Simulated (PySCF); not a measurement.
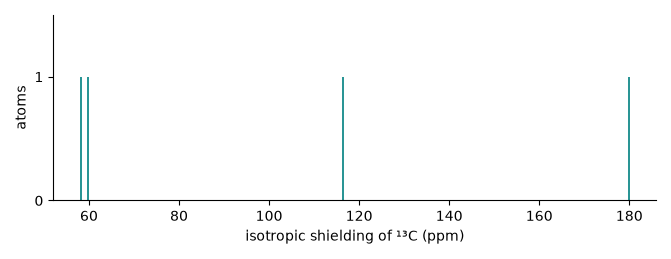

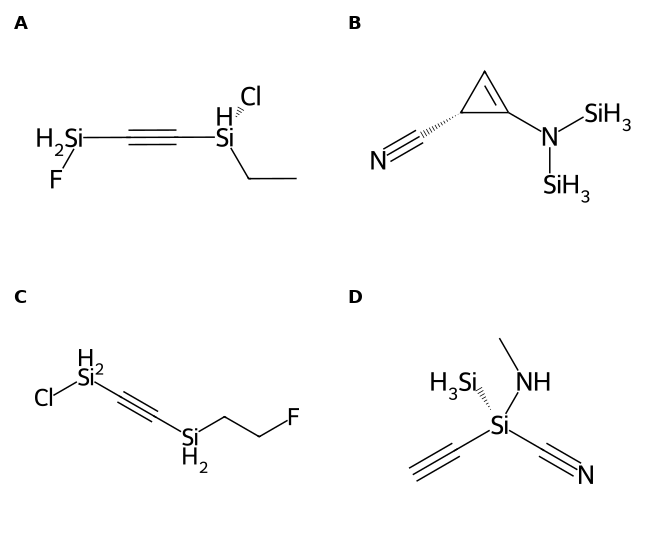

The sticks are computed shieldings of one of the molecules, for one fixed geometry (GFN2-xTB) with near-equal lines merged to their mean. Low shielding means a high chemical shift. Method: GIAO PBE0/pcSseg-1 NMR shielding, non-relativistic, gas phase (PySCF 2.14.0).

### Match the spectrum to a structure.

B, `N#C[C@@H]1C=C1N([SiH3])[SiH3]`. Its 4 C atoms give lines at 58.1, 59.7, 116.4, 179.9 ppm.

The geometry is semi-empirical. Around Si such bond lengths and angles can be off by a tenth of an ångström or more and by several degrees, and values that hang on the shape move with them.

Time and hardware: 4 timed runs behind this (PBE0/pcSseg-1 NMR shielding; inputs of 16 atoms) needed 56 to 80 s of wall time each, on one thread of Arm Neoverse N1. The hosts were shared, so the times are rough.
